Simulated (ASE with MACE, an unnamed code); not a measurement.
# A vacancy of W at several sites of Σ5 (210)[001] symmetric tilt boundary in W with 14 % Ti, 8 of 8 solute atoms at the boundaries (56 atoms), part 3 of 3

Aim: make a vacancy of W at several sites of Σ5 (210)[001] symmetric tilt boundary in W with 14 % Ti, 8 of 8 solute atoms at the boundaries (56 atoms), relax each, and compare their energies.

unnamed code; Kohn-Sham DFT, PBE, PAW (set soft_2), plane waves.

The cell: 8 Ti and 48 W. The levels lack spin–orbit coupling.

So far. Step 7 (Vacancy of W, site W38): The relaxation converged after 8 steps, 0.245 eV below its start, with a largest force component of 0.038 eV/Å.

## Step 8: Vacancy of W, site W27

The site has 7 bonded neighbours (TiW6) at 2.86 Å on average, in the upper grain. 

Contents of input.yaml:

```yaml
crystal:
  lattice:
    - [7.14182, 0.0, 0.0]
    - [0.0, 6.38784, 0.0]
    - [0.0, 0.0, 20.70258]
  atoms:
    [... atom lines 1 to 23 left out ...]
    - { symbol: W, position: [0.86531, 0.22949, 0.6388] }
    - { symbol: W, position: [0.16668, 0.98058, 0.61101] }
    - { symbol: W, position: [0.47004, 0.21868, 0.5761] }
    - { symbol: Ti, position: [0.07135, 0.24674, 0.50871] }
    - { symbol: Ti, position: [0.52238, 0.50889, 0.01001] }
    - { symbol: W, position: [0.83628, 0.76296, 0.02887] }
    - { symbol: Ti, position: [0.13102, 0.53734, 0.07444] }
    [... atom lines 31 to 55 left out ...]
kpoints:
  mp_grid: { grid: [2, 3, 1] }
hamiltonian:
  xc: pbe
scf:
  occupations: { method: fermi_dirac, width: 0.1 }
output:
  forces: true
  eigenvalues: true
relax:
  f_tol: 0.05
  max_steps: 90
```

Launch:

```
dft run input.yaml --threads 6 --pin off --max-ram 102400MiB --backend cuda --events-out ev --progress --plain --runs-dir out
```

Numbers of over 12 decimals in the logs are rounded to 6 here.

The program printed:

```text
[...]
GPU FFT provider: cuFFT
GPU libraries: cuBLAS 13.8.2, cuFFT 12.4.0, cuSOLVER 12.3.4
Crystal: 55 atoms, lattice volume = 944.468 Å³
Basis set: ecut = 420 eV, 18407 PW (Γ), exchange–correlation on 96×90×288 points (8 copies of the dense FFT grid, shifted against one another)
Bands: 453, of which v1, the nominal top of the filled ones, is band 377 counted from 1 (376 counted from 0)
Symmetry: 1 space group operations
[...]
k-points: 4 of 6 (time reversal used)
[...]
GPU buffer pool allocated for 311040 grid points (all kernels)
[...]
SCF iter   1: F=—  HF=-508071.633883 eV  |F-HF|=—  |Δ(HF+E_count)|=         —  Δρ=8.29e-3  dr2=9.85e0  ethr=1.77e-3  ⟨swp⟩=5.0  Hψ=6764  notcnv=0
[...]
SCF iter   5: F=—  HF=-508071.395662 eV  |F-HF|=—  |Δ(HF+E_count)|=   2.90e-3  Δρ=5.88e-5  dr2=4.77e-4  ethr=6.05e-7  ⟨swp⟩=2.0  Hψ=2205  notcnv=0
SCF iter   6: F=-508071.395628 eV  HF=-508071.395653 eV  |F-HF|=2.48e-5  |Δ(HF+E_count)|=   9.17e-6  Δρ=1.85e-5  dr2=2.84e-5  ethr=8.29e-9  ⟨swp⟩=10.2  Hψ=7018  notcnv=0
SCF 1 converged in 6 iterations: F = -508071.395628 eV  dr2 = 2.84e-5
[...]
relax step   1: F+E_penalty+E_count = -508071.39562829 eV  Δ(F+E_penalty+E_count) = +0.000e0 eV  max|allowed force component| = 5.508e-1 eV/Å  Δτ_max = 0.0000 Å  (6 SCF iters, dr2 threshold 6.25e-5 eV, accepted)
[... from here on, the SCF cycles and remarks between the steps are left out ...]
relax step   2: F+E_penalty+E_count = -508071.39324246 eV  Δ(F+E_penalty+E_count) = +2.386e-3 eV  max|allowed force component| = 1.077e0 eV/Å  Δτ_max = 0.1961 Å  (6 SCF iters, dr2 threshold 1.90e-5 eV, rejected (line search))
relax step   3: F+E_penalty+E_count = -508071.54648996 eV  Δ(F+E_penalty+E_count) = -1.509e-1 eV  max|allowed force component| = 3.747e-1 eV/Å  Δτ_max = 0.0954 Å  (8 SCF iters, accepted)
relax step   4: F+E_penalty+E_count = -508071.59701583 eV  Δ(F+E_penalty+E_count) = -5.053e-2 eV  max|allowed force component| = 2.385e-1 eV/Å  Δτ_max = 0.0975 Å  (6 SCF iters, dr2 threshold 8.78e-6 eV, accepted)
relax step   5: F+E_penalty+E_count = -508071.64236917 eV  Δ(F+E_penalty+E_count) = -4.535e-2 eV  max|allowed force component| = 1.938e-1 eV/Å  Δτ_max = 0.1500 Å  (6 SCF iters, dr2 threshold 2.31e-5 eV, accepted)
relax step   6: F+E_penalty+E_count = -508071.66201650 eV  Δ(F+E_penalty+E_count) = -1.965e-2 eV  max|allowed force component| = 1.268e-1 eV/Å  Δτ_max = 0.1359 Å  (7 SCF iters, dr2 threshold 1.52e-5 eV, accepted)
relax step   7: F+E_penalty+E_count = -508071.60851557 eV  Δ(F+E_penalty+E_count) = +5.350e-2 eV  max|allowed force component| = 3.313e-1 eV/Å  Δτ_max = 0.2000 Å  (7 SCF iters, dr2 threshold 6.88e-6 eV, rejected (line search))
relax step   8: F+E_penalty+E_count = -508071.67004890 eV  Δ(F+E_penalty+E_count) = -8.032e-3 eV  max|allowed force component| = 4.565e-2 eV/Å  Δτ_max = 0.0623 Å  (8 SCF iters, accepted)
SCF converged after 8 iterations
Free energy (F): -508071.670049 eV
[...]
Internal energy: -508070.439080 eV  (E = F + TS)
E sigma→0 (E₀):  -508071.054564 eV
Entropy (-TS):   -1.230969 eV (-22.381 meV/atom)
Fermi energy:    19.331407 eV
[...]
Σ components = -508071.670049   (vs F -508071.670049, Δ=0.00e0)
--- Forces (eV/Å), atoms counted from 1 ---
  atom   1  Ti    -0.00634920    -0.00730677    -0.01071631
  atom   2  Ti    -0.00556866    -0.00473314     0.01089835
  atom   3  W      0.01970679     0.00054619     0.01737799
  atom   4  W     -0.00651397     0.00615612     0.00070293
[...]
atom  55  W     -0.00740771     0.00619323     0.02271488
  max |Σ_I F_I| component: 9.19e-5 eV/Å
--- Band table (eV) ---
[...]
--- Relaxed structure (8 steps of the walk, 6 accepted, 0 SCFs on fresh bases) ---
  F+E_penalty+E_count = -508071.67004890 eV   max|allowed force component| = 4.565e-2 eV/Å
  atoms:
    - { symbol: Ti, position: [0.505514, 1.004630, 0.009617] }
    - { symbol: Ti, position: [0.834152, 0.255860, 0.016946] }
    - { symbol: W, position: [0.124163, 0.033578, 0.073075] }
    - { symbol: W, position: [0.425768, 0.277929, 0.109336] }
[...]
- { symbol: W, position: [0.106760, 0.741973, 0.510111] }
```

It took 20 s on 1 × NVIDIA H100 80GB HBM3 with 6 threads of AMD EPYC 7R13 (Zen 3), shared host; peak memory 1.4 GiB; 41 s of CPU time.

That memory is the host's; the program planned 17.4 GiB on the GPU.

The relaxation converged after 8 steps, 0.274 eV below its start, with a largest force component of 0.046 eV/Å.

## Step 9: Vacancy of W, site W52

The site has 9 bonded neighbours (W9) at 2.83 Å on average, in the upper grain. 

input.yaml, the sections that differ from step 8:

```yaml
crystal:
  lattice:
    - [7.14182, 0.0, 0.0]
    - [0.0, 6.38784, 0.0]
    - [0.0, 0.0, 20.70258]
  atoms:
    [... atom lines 1 to 48 left out ...]
    - { symbol: W, position: [0.96434, 0.47787, 0.74433] }
    - { symbol: W, position: [0.26546, 0.72682, 0.70945] }
    - { symbol: W, position: [0.56922, 0.47666, 0.67624] }
    - { symbol: W, position: [0.16929, 0.47688, 0.60945] }
    - { symbol: W, position: [0.47442, 0.71846, 0.57234] }
    - { symbol: W, position: [0.76625, 0.49119, 0.53108] }
    - { symbol: W, position: [0.10394, 0.74773, 0.50933] }
# kpoints, hamiltonian, scf, output, relax: as in step 8
```

The program printed:

```text
[...]
GPU FFT provider: cuFFT
GPU libraries: cuBLAS 13.8.2, cuFFT 12.4.0, cuSOLVER 12.3.4
Crystal: 55 atoms, lattice volume = 944.468 Å³
Basis set: ecut = 420 eV, 18407 PW (Γ), exchange–correlation on 96×90×288 points (8 copies of the dense FFT grid, shifted against one another)
Bands: 453, of which v1, the nominal top of the filled ones, is band 377 counted from 1 (376 counted from 0)
Symmetry: 1 space group operations
[...]
k-points: 4 of 6 (time reversal used)
[...]
GPU buffer pool allocated for 311040 grid points (all kernels)
[...]
SCF iter   1: F=—  HF=-508071.076796 eV  |F-HF|=—  |Δ(HF+E_count)|=         —  Δρ=8.89e-3  dr2=1.14e1  ethr=1.77e-3  ⟨swp⟩=4.5  Hψ=6709  notcnv=0
[...]
SCF iter   5: F=—  HF=-508070.813453 eV  |F-HF|=—  |Δ(HF+E_count)|=   1.01e-4  Δρ=6.19e-5  dr2=3.85e-4  ethr=4.34e-7  ⟨swp⟩=2.0  Hψ=2294  notcnv=0
SCF iter   6: F=-508070.813420 eV  HF=-508070.813443 eV  |F-HF|=2.30e-5  |Δ(HF+E_count)|=   1.05e-5  Δρ=2.28e-5  dr2=3.27e-5  ethr=8.29e-9  ⟨swp⟩=10.2  Hψ=6821  notcnv=0
SCF 1 converged in 6 iterations: F = -508070.813420 eV  dr2 = 3.27e-5
[...]
relax step   1: F+E_penalty+E_count = -508070.81341998 eV  Δ(F+E_penalty+E_count) = +0.000e0 eV  max|allowed force component| = 5.914e-1 eV/Å  Δτ_max = 0.0000 Å  (6 SCF iters, dr2 threshold 6.25e-5 eV, accepted)
[... from here on, the SCF cycles and remarks between the steps are left out ...]
relax step   2: F+E_penalty+E_count = -508070.16440079 eV  Δ(F+E_penalty+E_count) = +6.490e-1 eV  max|allowed force component| = 1.372e0 eV/Å  Δτ_max = 0.1945 Å  (6 SCF iters, dr2 threshold 2.19e-5 eV, rejected (line search))
relax step   3: F+E_penalty+E_count = -508070.96575863 eV  Δ(F+E_penalty+E_count) = -1.523e-1 eV  max|allowed force component| = 2.464e-1 eV/Å  Δτ_max = 0.0858 Å  (8 SCF iters, accepted)
relax step   4: F+E_penalty+E_count = -508070.97860381 eV  Δ(F+E_penalty+E_count) = -1.285e-2 eV  max|allowed force component| = 3.020e-1 eV/Å  Δτ_max = 0.0986 Å  (6 SCF iters, dr2 threshold 3.80e-6 eV, accepted)
relax step   5: F+E_penalty+E_count = -508071.00316530 eV  Δ(F+E_penalty+E_count) = -2.456e-2 eV  max|allowed force component| = 1.175e-1 eV/Å  Δτ_max = 0.0473 Å  (6 SCF iters, dr2 threshold 1.58e-5 eV, accepted)
relax step   6: F+E_penalty+E_count = -508071.00738088 eV  Δ(F+E_penalty+E_count) = -4.216e-3 eV  max|allowed force component| = 8.226e-2 eV/Å  Δτ_max = 0.0360 Å  (7 SCF iters, accepted)
relax step   7: F+E_penalty+E_count = -508071.00922269 eV  Δ(F+E_penalty+E_count) = -1.842e-3 eV  max|allowed force component| = 5.409e-2 eV/Å  Δτ_max = 0.0205 Å  (6 SCF iters, accepted)
relax step   8: F+E_penalty+E_count = -508071.01030455 eV  Δ(F+E_penalty+E_count) = -1.082e-3 eV  max|allowed force component| = 2.336e-2 eV/Å  Δτ_max = 0.0158 Å  (7 SCF iters, accepted)
SCF converged after 7 iterations
Free energy (F): -508071.010305 eV
[...]
Internal energy: -508069.762614 eV  (E = F + TS)
E sigma→0 (E₀):  -508070.386459 eV
Entropy (-TS):   -1.247691 eV (-22.685 meV/atom)
Fermi energy:    19.298897 eV
[...]
Σ components = -508071.010305   (vs F -508071.010305, Δ=0.00e0)
--- Forces (eV/Å), atoms counted from 1 ---
  atom   1  Ti     0.01916656     0.01154517     0.00843139
  atom   2  Ti    -0.00971609     0.00670089     0.00398031
  atom   3  W      0.00418978    -0.00243670    -0.00618387
  atom   4  W     -0.01018948     0.00635392    -0.00345377
[...]
atom  55  W      0.01013818     0.00752039    -0.00144723
  max |Σ_I F_I| component: 3.45e-5 eV/Å
--- Band table (eV) ---
[...]
--- Relaxed structure (8 steps of the walk, 7 accepted, 0 SCFs on fresh bases) ---
  F+E_penalty+E_count = -508071.01030455 eV   max|allowed force component| = 2.336e-2 eV/Å
  atoms:
    - { symbol: Ti, position: [0.505708, 0.998555, 0.0093866] }
    - { symbol: Ti, position: [0.836011, 0.253716, 0.016753] }
    - { symbol: W, position: [0.127419, 0.030416, 0.072978] }
    - { symbol: W, position: [0.430157, 0.275080, 0.109692] }
[...]
- { symbol: W, position: [0.077519, 0.742091, 0.512230] }
```

The job ended after 18 s (1 × NVIDIA H100 80GB HBM3 with 6 threads; peak memory 1.4 GiB; 41 s of CPU time).

That memory is the host's; the program planned 17.4 GiB on the GPU.

The relaxation converged after 8 steps, 0.197 eV below its start, with a largest force component of 0.023 eV/Å.

## Step 10: Vacancy of W, site W15

The site has 8 bonded neighbours (TiW7) at 2.84 Å on average, in the upper grain. 

Input and log are left out; they have the form of those shown for this kind of step.

Elapsed: 27 s, on 1 × NVIDIA H100 80GB HBM3 with 6 threads of AMD EPYC 7R13 (Zen 3), shared host; peak memory 1.4 GiB.

That memory is the host's; the program planned 17.4 GiB on the GPU.

The relaxation converged after 11 steps, 0.426 eV below its start, with a largest force component of 0.018 eV/Å.

The surroundings of the place of the removed atom, after relaxation: 11 atoms, nearest first, with positions taken from that point. Atoms keep their numbers of the cell before the removal, where the removed atom was number 15.

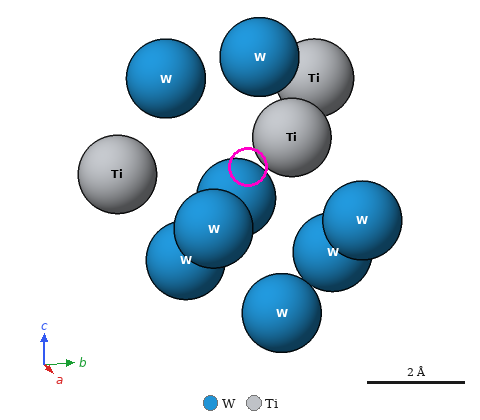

The atoms of the table, within 3.2 Å (arrows a, b, c point along x, y, z); some may hide others. A ring marks the centre wherever it is empty.

```
atom      x      y      z  distance (Å)
  W3  -0.04   0.26   2.32          2.34
 W46  -0.65  -1.18  -2.07          2.47
 W44   2.18  -1.21  -0.77          2.61
Ti43   0.00  -2.78  -0.02          2.78
 W18  -0.67   1.95  -2.05          2.91
 W30  -2.18  -1.26   1.47          2.92
 W16   2.17   1.96  -0.75          3.02
 Ti1   2.77   0.32   1.23          3.05
 W17  -2.76   0.36  -1.29          3.07
 Ti2  -2.13   1.89   1.33          3.14
 W19   1.51   0.39  -2.80          3.20
```

The largest move is 0.46 Å, by Ti14.

## Step 11: The sites compared

All these cells hold the same atoms, so their energies can be compared with no chemical potential.

```csv
site,neighbours,mean distance (Å),atoms within 6 Å,region,distance to the other part (Å; 6 means 6 or more),energy over the best site (eV),before relaxation (eV),gain on relaxing (eV)
W44,Ti3W6,2.77,53,upper grain,2.5,0.00,0.00,0.80
W15,TiW7,2.84,54,upper grain,2.6,0.61,0.23,0.43
W27,TiW6,2.86,57,upper grain,3.0,1.18,0.65,0.27
W52,W9,2.83,55,upper grain,4.9,1.84,1.24,0.20
W38,W8,2.75,55,lower grain,4.2,1.90,1.35,0.24
W36,W8,2.77,56,lower grain,6.0,2.22,1.66,0.24
```

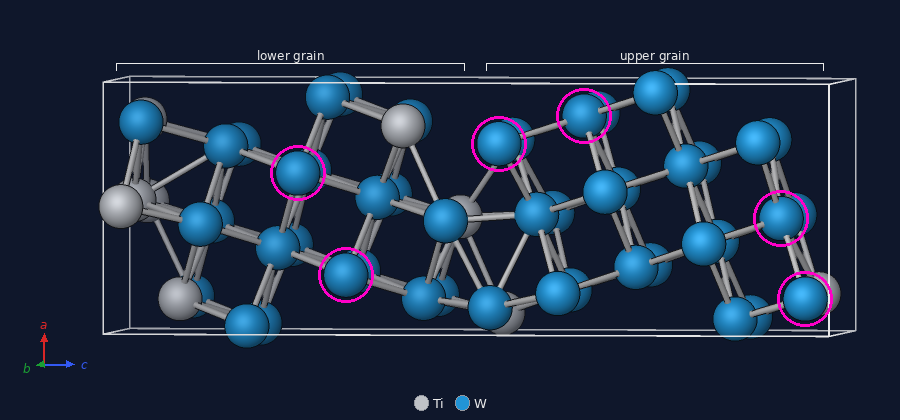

The relaxed cell with the tried sites ringed. Some periodic images of atoms are drawn too.

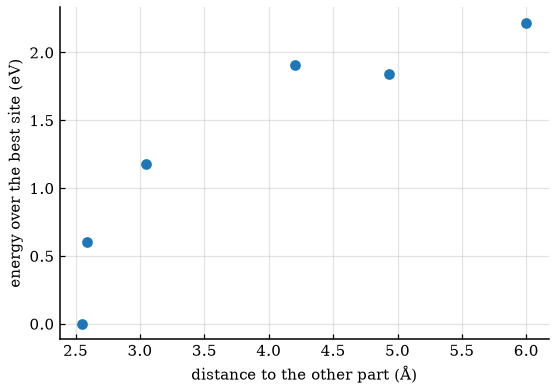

Site energy against the site's surroundings.

## Step 12: What came out

The cheapest site is W44 (9 neighbours, Ti3W6, in the upper grain); the dearest, W36 (8 neighbours, W8, in the lower grain), costs 2.2 eV more. Over 6 sites the energy rises with the distance to the other part (correlation +0.90). Sites with the same first shell differ by up to 0.32 eV, from their geometry, farther neighbours or both. Relaxation gains 0.20 to 0.80 eV and leaves the best site the same.

Caveats: Defects are neutral and interact with their images. Only 6 of the 48 W sites were tried; unless symmetry makes the others alike to these, a cheaper one may exist. The stress is far from hydrostatic: its diagonal is -5.8, -5.7, -2.3 GPa, compression counted positive. The host structure and its lattice constant were typed by rule, without a check against the phase diagram. The pressure of -4.6 GPa shows the cell to be stretched for this functional.

The DFT runs together took 3.1 min of wall time.

[Logs are printed without paths, hosts, clocks, repeated set-up lines and the standing remarks that a program may print on its own settings, such as how far it seeks lower states.]

[Hosts, paths, dates, database ids (printed as entryN), source tags and the programs' standing remarks are cut or masked in the printed files.]
